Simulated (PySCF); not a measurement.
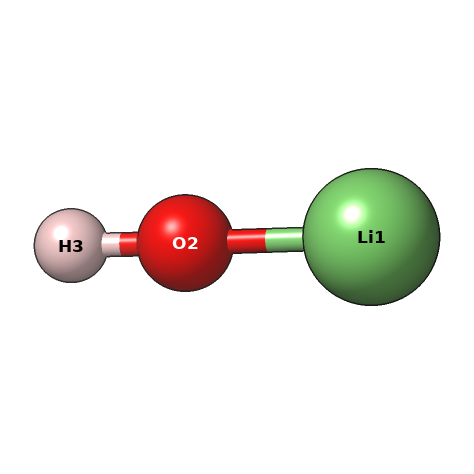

Computed geometry: PBE0-D3(BJ)/def2-SVP optimisation. No frequency run is at hand to confirm it as a minimum. Electric field gradients from the ground-state density, PBE0/pcSseg-1 in chloroform (IEF-PCM) (PySCF 2.14.0), non-relativistic apart from any core potentials.

Give the largest field-gradient component, the quadrupole coupling constant and the asymmetry for 7Li at Li1 (Q = −40 mb), 17O at O2 (Q = −25.6 mb), 2H at H3 (Q = 2.86 mb).

| atom | V_zz (a.u.) | e²qQ/h (MHz) | η |
| --- | --- | --- | --- |
| Li1 | −0.034 | 0.319 | 0.00 |
| O2 | 1.484 | −8.92 | 0.00 |
| H3 | 0.539 | 0.362 | 0.00 |

The PBE0/pcSseg-1 NMR shielding run behind this (3 atoms in its input) took 0.9 s on one thread (processor not recorded).
